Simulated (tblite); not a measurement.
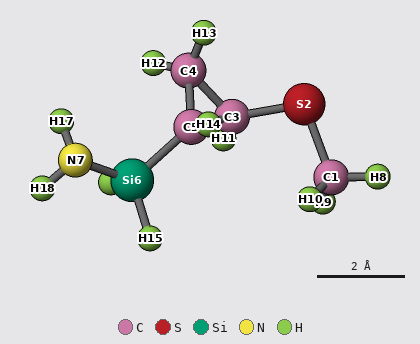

Fig. 1: The input geometry (ball-and-stick view, seen at a tilt; atoms are numbered from 1 in the order of the input). Bond lengths as drawn: C–C 1.52 to 1.53 Å, C–H 1.07 to 1.11 Å, C–S 1.73 to 1.82 Å, C–Si 1.86 Å, H–N 1.01 to 1.02 Å, H–Si 1.47 to 1.48 Å and N–Si 1.69 Å.

**C4H11NSSi: geometry relaxation**

- system: C4H11NSSi
- method: GFN2-xTB geometry optimisation, gas phase (tblite 0.8.0)

The input:
```
{"job": {"xc": "GFN2-xTB", "basis": "xTB", "kind": "relax"}, "charge": 0, "multiplicity": 1}
C      2.722400    -0.625700     1.465400
S      2.593400     0.050500    -0.218000
C      0.953200    -0.330500    -0.603500
C      0.219300     0.533900    -1.626300
C     -0.165600     0.592100    -0.156700
Si    -1.781500    -0.147500     0.390500
N     -3.042200     0.926400     0.040300
H      3.731000    -0.463700     1.856000
H      2.503900    -1.698000     1.462700
H      2.000500    -0.117800     2.131100
H      0.748800    -1.396700    -0.670800
H     -0.423600     0.015500    -2.330000
H      0.726800     1.385900    -2.032700
H      0.099400     1.499100     0.368000
H     -1.803400    -0.406700     1.846200
H     -2.086300    -1.381600    -0.342600
H     -3.076400     1.089700    -0.955300
H     -3.928500     0.481400     0.289900
```

The first line tells a small driver script what to run in tblite; the rest is the geometry in Å.

Hardware: 1 CPU thread, shared host.

Launch command:
```bash
OMP_NUM_THREADS=1 python <driver script> task.json out
```

The program's output:
```
step      E/eV     max force
  0    -599.74668    1.984
  1    -599.86068    0.586
  2    -599.88919    0.461
  3    -599.92092    0.417
  4    -599.94736    0.494
  5    -599.97324    0.556
  6    -599.99210    0.390
  7    -600.00528    0.268
  8    -600.01454    0.266
  9    -600.02338    0.233
 10    -600.02990    0.193
 11    -600.03341    0.120
 12    -600.03535    0.099
 13    -600.03685    0.096
 14    -600.03846    0.100
 15    -600.03992    0.096
 16    -600.04086    0.083
 17    -600.04146    0.063
 18    -600.04204    0.054
 19    -600.04264    0.055
 20    -600.04312    0.061
 21    -600.04342    0.062
 22    -600.04368    0.059
 23    -600.04406    0.058
 24    -600.04462    0.061
 25    -600.04518    0.051
 26    -600.04551    0.043
 27    -600.04569    0.047
 28    -600.04588    0.053
 29    -600.04620    0.056
 30    -600.04670    0.056
 31    -600.04721    0.048
 32    -600.04757    0.043
 33    -600.04782    0.040
 34    -600.04803    0.037
 35    -600.04825    0.033
 36    -600.04841    0.026
 37    -600.04851    0.025
 38    -600.04861    0.025
 39    -600.04876    0.034
 40    -600.04892    0.034
 41    -600.04906    0.027
 42    -600.04913    0.016
 43    -600.04918    0.015
 44    -600.04924    0.016
 45    -600.04930    0.020
 46    -600.04936    0.020
 47    -600.04944    0.021
 48    -600.04956    0.026
 49    -600.04973    0.030
 50    -600.04995    0.035
 51    -600.05016    0.034
 52    -600.05034    0.042
 53    -600.05053    0.048
 54    -600.05077    0.049
 55    -600.05105    0.043
 56    -600.05134    0.036
 57    -600.05158    0.032
 58    -600.05177    0.032
 59    -600.05194    0.026
 60    -600.05205    0.022
 61    -600.05214    0.024
 62    -600.05221    0.022
 63    -600.05231    0.025
 64    -600.05243    0.021
 65    -600.05253    0.022
 66    -600.05262    0.023
 67    -600.05274    0.029
 68    -600.05288    0.034
 69    -600.05303    0.033
 70    -600.05315    0.029
 71    -600.05327    0.027
 72    -600.05338    0.024
 73    -600.05349    0.023
 74    -600.05360    0.028
 75    -600.05373    0.035
 76    -600.05387    0.028
 77    -600.05405    0.034
 78    -600.05425    0.030
 79    -600.05442    0.028
 80    -600.05457    0.037
 81    -600.05469    0.026
 82    -600.05478    0.024
 83    -600.05485    0.022
 84    -600.05492    0.021
 85    -600.05500    0.027
 86    -600.05512    0.037
 87    -600.05531    0.039
 88    -600.05559    0.043
 89    -600.05595    0.049
 90    -600.05629    0.042
 91    -600.05655    0.035
 92    -600.05674    0.032
 93    -600.05693    0.033
 94    -600.05714    0.033
 95    -600.05735    0.035
 96    -600.05747    0.049
 97    -600.05761    0.027
 98    -600.05770    0.020
 99    -600.05789    0.022
100    -600.05800    0.024
101    -600.05815    0.028
102    -600.05826    0.029
103    -600.05839    0.035
104    -600.05857    0.038
105    -600.05880    0.038
106    -600.05899    0.034
107    -600.05910    0.044
108    -600.05921    0.024
109    -600.05935    0.030
110    -600.05951    0.047
111    -600.05971    0.051
112    -600.05989    0.040
113    -600.06005    0.024
114    -600.06018    0.024
115    -600.06031    0.026
116    -600.06045    0.028
117    -600.06060    0.029
118    -600.06079    0.033
119    -600.06101    0.041
120    -600.06125    0.042
121    -600.06153    0.051
122    -600.06182    0.057
123    -600.06205    0.044
124    -600.06223    0.036
125    -600.06238    0.040
126    -600.06254    0.039
127    -600.06271    0.042
128    -600.06293    0.035
129    -600.06313    0.045
130    -600.06331    0.056
131    -600.06344    0.034
132    -600.06357    0.026
133    -600.06367    0.022
134    -600.06375    0.021
135    -600.06381    0.019
136    -600.06388    0.016
137    -600.06391    0.015
138    -600.06393    0.013
139    -600.06395    0.011
140    -600.06397    0.011
141    -600.06399    0.011
142    -600.06401    0.011
143    -600.06403    0.011
144    -600.06405    0.010
145    -600.06407    0.010
146    -600.06409    0.013
147    -600.06410    0.012
148    -600.06412    0.012
149    -600.06414    0.008
150    -600.06416    0.011
151    -600.06417    0.011
152    -600.06418    0.009
153    -600.06419    0.006
154    -600.06420    0.006
155    -600.06420    0.006
156    -600.06420    0.005
157    -600.06420    0.003
```

Trajectory as extended XYZ (Å, eV, eV/Å), 12 frames, from step=0 to step=157:
```
18
Properties=species:S:1:pos:R:3:forces:R:3 step=0 energy=-599.74668
C     2.7224   -0.6257    1.4654   -0.3800  -0.0360   0.6580
S     2.5934    0.0505   -0.2180    1.5810   0.3380   0.3030
C     0.9532   -0.3305   -0.6035   -1.8120   0.4070  -0.6970
C     0.2193    0.5339   -1.6263    0.1250  -0.5230   1.0340
C    -0.1656    0.5921   -0.1567    0.1580  -0.3710  -0.7470
Si   -1.7815   -0.1475    0.3905    0.5800  -1.2040   0.7930
N    -3.0422    0.9264    0.0403   -1.3280   0.2330  -0.2540
H     3.7310   -0.4637    1.8560   -0.2290   0.0350  -0.3260
H     2.5039   -1.6980    1.4627    0.0570   0.2070  -0.1140
H     2.0005   -0.1178    2.1311    0.2980  -0.1760  -0.3810
H     0.7488   -1.3967   -0.6708   -0.0200   0.1100   0.1530
H    -0.4236    0.0155   -2.3300    0.0750   0.1090   0.1490
H     0.7268    1.3859   -2.0327    0.2040   0.1250  -0.1200
H     0.0994    1.4991    0.3680    0.3260  -0.0010  -0.0670
H    -1.8034   -0.4067    1.8462    0.0590   0.0650  -0.2530
H    -2.0863   -1.3816   -0.3426    0.3220  -0.3310   0.0080
H    -3.0764    1.0897   -0.9553   -0.2000   0.4360  -0.0930
H    -3.9285    0.4814    0.2899    0.1830   0.5780  -0.0460
18
Properties=species:S:1:pos:R:3:forces:R:3 step=14 energy=-600.03846
C     2.7029   -0.6202    1.4684   -0.0110  -0.0040   0.0390
S     2.6386    0.0808   -0.2048   -0.0850   0.0060  -0.0410
C     0.9344   -0.3264   -0.6142   -0.0550   0.0200  -0.0050
C     0.2228    0.5254   -1.6129    0.0510  -0.0430  -0.0490
C    -0.1902    0.5697   -0.1726    0.0460  -0.0740   0.0500
Si   -1.8057   -0.2318    0.3744    0.0520  -0.0210   0.0370
N    -3.0871    0.8494   -0.0086    0.0430   0.0500   0.0210
H     3.7105   -0.4574    1.8363   -0.0030   0.0060   0.0070
H     2.4894   -1.6852    1.4300   -0.0100   0.0100  -0.0270
H     1.9837   -0.1108    2.1035   -0.0130   0.0010  -0.0030
H     0.7747   -1.3997   -0.6338    0.0160   0.0910  -0.0160
H    -0.4204    0.0332   -2.3283    0.0040  -0.0130  -0.0120
H     0.7582    1.3699   -2.0208    0.0150   0.0090  -0.0020
H     0.1282    1.4583    0.3616   -0.0530  -0.0270  -0.0110
H    -1.8014   -0.4062    1.8265   -0.0420   0.0140   0.0270
H    -1.9022   -1.5465   -0.2813    0.0120  -0.0390  -0.0130
H    -3.1284    1.2558   -0.9290    0.0060   0.0300  -0.0130
H    -4.0169    0.6481    0.3198    0.0250  -0.0160   0.0080
18
Properties=species:S:1:pos:R:3:forces:R:3 step=28 energy=-600.04588
C     2.6845   -0.6096    1.4661   -0.0030   0.0060  -0.0090
S     2.6300    0.1070   -0.2022    0.0180   0.0090  -0.0020
C     0.9401   -0.3264   -0.6253    0.0180   0.0020   0.0040
C     0.2231    0.5163   -1.6236   -0.0170   0.0090   0.0170
C    -0.1937    0.5467   -0.1789    0.0010  -0.0040  -0.0230
Si   -1.7993   -0.2569    0.3856   -0.0150   0.0080  -0.0200
N    -3.0524    0.8585    0.0079   -0.0050   0.0150  -0.0020
H     3.6889   -0.4485    1.8423   -0.0020   0.0010   0.0180
H     2.4727   -1.6735    1.4081   -0.0010  -0.0080  -0.0030
H     1.9577   -0.1106    2.1003   -0.0140   0.0090   0.0020
H     0.7971   -1.3988   -0.6508    0.0040  -0.0200  -0.0120
H    -0.4057    0.0206   -2.3488   -0.0150  -0.0170   0.0070
H     0.7492    1.3728   -2.0191   -0.0040   0.0070  -0.0050
H     0.1063    1.4428    0.3519   -0.0070  -0.0100   0.0080
H    -1.8442   -0.4055    1.8393    0.0370  -0.0260   0.0270
H    -1.8968   -1.5766   -0.2637   -0.0020  -0.0030   0.0070
H    -3.0799    1.2845   -0.9048   -0.0120   0.0020   0.0140
H    -3.9863    0.6634    0.3299    0.0180   0.0180  -0.0300
18
Properties=species:S:1:pos:R:3:forces:R:3 step=42 energy=-600.04913
C     2.6611   -0.5955    1.4667   -0.0030   0.0050  -0.0060
S     2.6320    0.1309   -0.1981    0.0030  -0.0020  -0.0130
C     0.9528   -0.3274   -0.6394    0.0000  -0.0050  -0.0010
C     0.2134    0.5081   -1.6283    0.0080  -0.0030  -0.0020
C    -0.1925    0.5241   -0.1815    0.0000  -0.0120   0.0040
Si   -1.7956   -0.2765    0.3918    0.0000  -0.0010   0.0080
N    -3.0234    0.8699    0.0213    0.0040  -0.0020   0.0060
H     3.6557   -0.4304    1.8672   -0.0120   0.0030   0.0090
H     2.4576   -1.6606    1.3946    0.0060   0.0040   0.0100
H     1.9153   -0.1062    2.0870    0.0010  -0.0020   0.0020
H     0.8313   -1.4027   -0.6775   -0.0090   0.0010   0.0050
H    -0.4116   -0.0043   -2.3462   -0.0050   0.0140   0.0030
H     0.7162    1.3763   -2.0283    0.0050  -0.0020  -0.0050
H     0.1011    1.4194    0.3554   -0.0010  -0.0060  -0.0150
H    -1.8056   -0.4353    1.8473   -0.0020  -0.0090  -0.0090
H    -1.9251   -1.5945   -0.2555    0.0070   0.0140  -0.0020
H    -3.0232    1.3194   -0.8804    0.0000   0.0050   0.0060
H    -3.9682    0.6914    0.3180   -0.0020  -0.0030   0.0000
18
Properties=species:S:1:pos:R:3:forces:R:3 step=57 energy=-600.05158
C     2.6271   -0.5694    1.4708    0.0000  -0.0010   0.0020
S     2.6318    0.0957   -0.2199    0.0210   0.0060  -0.0060
C     0.9488   -0.3503   -0.6583    0.0210  -0.0100  -0.0120
C     0.2096    0.4948   -1.6392    0.0200  -0.0020  -0.0010
C    -0.1819    0.5131   -0.1891    0.0270  -0.0110   0.0080
Si   -1.7787   -0.2906    0.3900   -0.0170   0.0090  -0.0100
N    -2.9952    0.8810    0.0682   -0.0270   0.0130  -0.0110
H     3.5971   -0.3529    1.9052    0.0020   0.0100  -0.0100
H     2.4671   -1.6436    1.4316   -0.0060  -0.0010   0.0100
H     1.8400   -0.0868    2.0434   -0.0040  -0.0020   0.0020
H     0.8182   -1.4240   -0.6932   -0.0180  -0.0140  -0.0020
H    -0.4338   -0.0031   -2.3508    0.0160  -0.0080  -0.0030
H     0.7238    1.3546   -2.0419   -0.0050   0.0180  -0.0110
H     0.1278    1.4029    0.3458   -0.0140   0.0140   0.0120
H    -1.7715   -0.5077    1.8366   -0.0010   0.0000   0.0170
H    -1.9215   -1.5808   -0.3042   -0.0110  -0.0220  -0.0110
H    -2.9683    1.3884   -0.8020    0.0000   0.0050   0.0080
H    -3.9491    0.6848    0.3211   -0.0040  -0.0030   0.0200
18
Properties=species:S:1:pos:R:3:forces:R:3 step=71 energy=-600.05327
C     2.6090   -0.5490    1.4769    0.0000   0.0020   0.0070
S     2.6443    0.0579   -0.2357   -0.0110   0.0180   0.0170
C     0.9565   -0.3700   -0.6746    0.0060  -0.0080  -0.0010
C     0.2211    0.4843   -1.6502    0.0000   0.0040   0.0060
C    -0.1719    0.4942   -0.1994    0.0010   0.0000  -0.0130
Si   -1.7767   -0.3023    0.3751    0.0150   0.0020  -0.0040
N    -2.9872    0.8880    0.1032    0.0050  -0.0020   0.0230
H     3.5595   -0.2917    1.9311    0.0140   0.0050  -0.0130
H     2.4756   -1.6275    1.4752   -0.0060   0.0000  -0.0010
H     1.7943   -0.0654    2.0083   -0.0070   0.0010   0.0060
H     0.8157   -1.4425   -0.7159   -0.0100  -0.0100  -0.0070
H    -0.4198   -0.0103   -2.3668    0.0060   0.0100   0.0060
H     0.7324    1.3498   -2.0459    0.0070  -0.0130  -0.0040
H     0.1361    1.3826    0.3407   -0.0030  -0.0110  -0.0070
H    -1.7547   -0.5485    1.8184    0.0020  -0.0110  -0.0030
H    -1.9446   -1.5757   -0.3467   -0.0060   0.0070  -0.0010
H    -2.9583    1.4464   -0.7341   -0.0060  -0.0010  -0.0170
H    -3.9401    0.6860    0.3546   -0.0070   0.0090   0.0050
18
Properties=species:S:1:pos:R:3:forces:R:3 step=85 energy=-600.05500
C     2.5907   -0.5207    1.4931    0.0000  -0.0010   0.0090
S     2.6396    0.0376   -0.2358    0.0010   0.0010   0.0060
C     0.9587   -0.3982   -0.6929   -0.0030   0.0060   0.0070
C     0.2381    0.4705   -1.6678    0.0150  -0.0100  -0.0110
C    -0.1678    0.4717   -0.2222   -0.0060  -0.0060   0.0110
Si   -1.7783   -0.3121    0.3514   -0.0190  -0.0150   0.0110
N    -2.9772    0.9056    0.1533    0.0120   0.0050  -0.0080
H     3.5320   -0.2284    1.9464   -0.0010  -0.0130  -0.0020
H     2.4792   -1.6014    1.5218    0.0020   0.0040   0.0000
H     1.7610   -0.0399    2.0040    0.0020   0.0060  -0.0160
H     0.8163   -1.4704   -0.7458   -0.0050   0.0130   0.0090
H    -0.3992   -0.0102   -2.3960   -0.0090  -0.0080   0.0030
H     0.7653    1.3315   -2.0518   -0.0020   0.0110  -0.0050
H     0.1457    1.3507    0.3297   -0.0010   0.0110  -0.0090
H    -1.7282   -0.6101    1.7849   -0.0010  -0.0070  -0.0060
H    -1.9918   -1.5565   -0.4065    0.0060   0.0010  -0.0120
H    -2.9664    1.4800   -0.6745   -0.0050  -0.0070   0.0060
H    -3.9263    0.7065    0.4229    0.0160   0.0070   0.0060
18
Properties=species:S:1:pos:R:3:forces:R:3 step=99 energy=-600.05789
C     2.5569   -0.4746    1.5182   -0.0020   0.0010  -0.0040
S     2.6421    0.0086   -0.2323    0.0140   0.0140   0.0080
C     0.9655   -0.4241   -0.7057    0.0020  -0.0040   0.0040
C     0.2596    0.4363   -1.6978   -0.0150   0.0110   0.0070
C    -0.1679    0.4472   -0.2574    0.0030   0.0070  -0.0100
Si   -1.7801   -0.3439    0.3014    0.0070   0.0040  -0.0160
N    -2.9301    0.9339    0.2398    0.0070  -0.0020  -0.0070
H     3.4828   -0.1501    1.9812   -0.0060  -0.0090  -0.0020
H     2.4580   -1.5542    1.5942   -0.0060   0.0050  -0.0050
H     1.7080    0.0195    1.9823    0.0040   0.0000   0.0030
H     0.8172   -1.4950   -0.7516    0.0070  -0.0200   0.0060
H    -0.3688   -0.0472   -2.4319    0.0040  -0.0120   0.0010
H     0.7896    1.2980   -2.0762    0.0010  -0.0020  -0.0130
H     0.1317    1.3347    0.2889    0.0030  -0.0030   0.0020
H    -1.7017   -0.7604    1.7021   -0.0070  -0.0020   0.0180
H    -2.0478   -1.5178   -0.5475   -0.0020   0.0150  -0.0040
H    -2.9621    1.5207   -0.5788   -0.0090   0.0080   0.0130
H    -3.8617    0.7747    0.5852   -0.0060  -0.0120   0.0000
18
Properties=species:S:1:pos:R:3:forces:R:3 step=114 energy=-600.06018
C     2.5262   -0.4331    1.5364    0.0000  -0.0100   0.0020
S     2.6479    0.0257   -0.2179   -0.0210  -0.0060   0.0070
C     0.9843   -0.4408   -0.7096   -0.0010   0.0010  -0.0030
C     0.2809    0.3916   -1.7270    0.0090   0.0010   0.0000
C    -0.1608    0.4309   -0.2915   -0.0070   0.0020  -0.0050
Si   -1.7816   -0.3527    0.2529    0.0090  -0.0130   0.0060
N    -2.9001    0.9522    0.3265   -0.0070  -0.0040   0.0080
H     3.4493   -0.1230    2.0140    0.0020   0.0000  -0.0050
H     2.4054   -1.5097    1.6176    0.0000  -0.0120   0.0100
H     1.6778    0.0782    1.9828    0.0090   0.0080  -0.0040
H     0.8493   -1.5148   -0.7339    0.0090   0.0020   0.0080
H    -0.3365   -0.1178   -2.4536    0.0080   0.0120   0.0050
H     0.8073    1.2479   -2.1225   -0.0010  -0.0030  -0.0120
H     0.1324    1.3279    0.2425   -0.0190   0.0100  -0.0090
H    -1.7043   -0.8738    1.6195    0.0210  -0.0060  -0.0090
H    -2.0999   -1.4459   -0.6820   -0.0020   0.0010   0.0090
H    -2.9746    1.5801   -0.4578    0.0010   0.0140   0.0010
H    -3.8117    0.7834    0.7178   -0.0110   0.0030  -0.0100
18
Properties=species:S:1:pos:R:3:forces:R:3 step=128 energy=-600.06293
C     2.5095   -0.4165    1.5578    0.0000   0.0010  -0.0070
S     2.6433    0.0299   -0.1987    0.0090   0.0160  -0.0030
C     0.9853   -0.4379   -0.7017   -0.0180  -0.0130   0.0250
C     0.2999    0.3587   -1.7579    0.0050  -0.0060  -0.0010
C    -0.1688    0.4451   -0.3330   -0.0060   0.0180  -0.0150
Si   -1.7816   -0.3529    0.2147   -0.0240   0.0260  -0.0010
N    -2.8951    0.9473    0.3999    0.0130  -0.0110   0.0000
H     3.4442   -0.1292    2.0278   -0.0160  -0.0090   0.0090
H     2.3566   -1.4889    1.6476    0.0060   0.0100   0.0010
H     1.6779    0.1244    2.0009    0.0120   0.0000   0.0060
H     0.8473   -1.5109   -0.6854   -0.0050  -0.0290  -0.0170
H    -0.3066   -0.1731   -2.4768    0.0080  -0.0040  -0.0120
H     0.8365    1.1984   -2.1745   -0.0100   0.0130   0.0020
H     0.1064    1.3617    0.1760   -0.0010   0.0060   0.0020
H    -1.6491   -0.9594    1.5416   -0.0070   0.0010   0.0000
H    -2.1404   -1.3873   -0.7707   -0.0010  -0.0040   0.0070
H    -2.9635    1.6449   -0.3244    0.0110  -0.0120   0.0110
H    -3.8104    0.7517    0.7710    0.0230  -0.0050  -0.0060
18
Properties=species:S:1:pos:R:3:forces:R:3 step=142 energy=-600.06401
C     2.4842   -0.3894    1.5735   -0.0010  -0.0010   0.0020
S     2.6370    0.0486   -0.1838   -0.0050  -0.0030   0.0040
C     0.9914   -0.4439   -0.7063   -0.0050   0.0010   0.0050
C     0.3135    0.3296   -1.7847   -0.0070   0.0040   0.0040
C    -0.1761    0.4342   -0.3681    0.0020  -0.0030   0.0020
Si   -1.7856   -0.3654    0.1864    0.0040   0.0100  -0.0030
N    -2.8593    0.9508    0.4637   -0.0030  -0.0020  -0.0090
H     3.4175   -0.1134    2.0525   -0.0020   0.0010  -0.0020
H     2.3180   -1.4593    1.6659    0.0030   0.0000  -0.0060
H     1.6566    0.1620    2.0109    0.0010   0.0050  -0.0050
H     0.8632   -1.5188   -0.6820    0.0010   0.0020   0.0050
H    -0.2750   -0.2215   -2.5043    0.0020   0.0050  -0.0030
H     0.8419    1.1724   -2.2058    0.0030  -0.0040   0.0000
H     0.0853    1.3619    0.1292    0.0030  -0.0070  -0.0040
H    -1.6339   -1.0320    1.4823   -0.0030   0.0000  -0.0010
H    -2.1911   -1.3511   -0.8300   -0.0020   0.0000   0.0010
H    -2.9232    1.6857   -0.2230    0.0070  -0.0070   0.0050
H    -3.7731    0.7559    0.8378    0.0010  -0.0020   0.0040
18
Properties=species:S:1:pos:R:3:forces:R:3 step=157 energy=-600.06420
C     2.4636   -0.3666    1.5815    0.0000   0.0010   0.0000
S     2.6358    0.0394   -0.1815   -0.0020   0.0000   0.0020
C     0.9933   -0.4565   -0.7105    0.0000   0.0000   0.0000
C     0.3247    0.3108   -1.7989    0.0000   0.0000   0.0010
C    -0.1746    0.4262   -0.3867    0.0000   0.0000   0.0000
Si   -1.7868   -0.3705    0.1635   -0.0010   0.0000  -0.0010
N    -2.8355    0.9494    0.5089    0.0000  -0.0020   0.0000
H     3.3896   -0.0773    2.0667    0.0010  -0.0010   0.0000
H     2.3009   -1.4355    1.6909    0.0010   0.0010   0.0000
H     1.6283    0.1897    1.9975    0.0000   0.0000  -0.0010
H     0.8635   -1.5309   -0.6769   -0.0010   0.0000  -0.0010
H    -0.2598   -0.2423   -2.5202    0.0010   0.0000   0.0010
H     0.8601    1.1487   -2.2212   -0.0020   0.0000   0.0000
H     0.0851    1.3566    0.1058    0.0020   0.0000   0.0000
H    -1.6286   -1.0875    1.4316    0.0020   0.0000  -0.0010
H    -2.2237   -1.3119   -0.8814   -0.0010   0.0000   0.0000
H    -2.8994    1.7110   -0.1475    0.0010   0.0010  -0.0020
H    -3.7452    0.7536    0.8923    0.0000   0.0000   0.0010
```

Summary:

```csv
quantity,value
outcome,converged
total energy,−600.0642 eV
wall time,1.1 s
peak memory,0.18 GiB
```

Hardware used: one thread of Arm Neoverse V1. The machine was shared with other jobs.
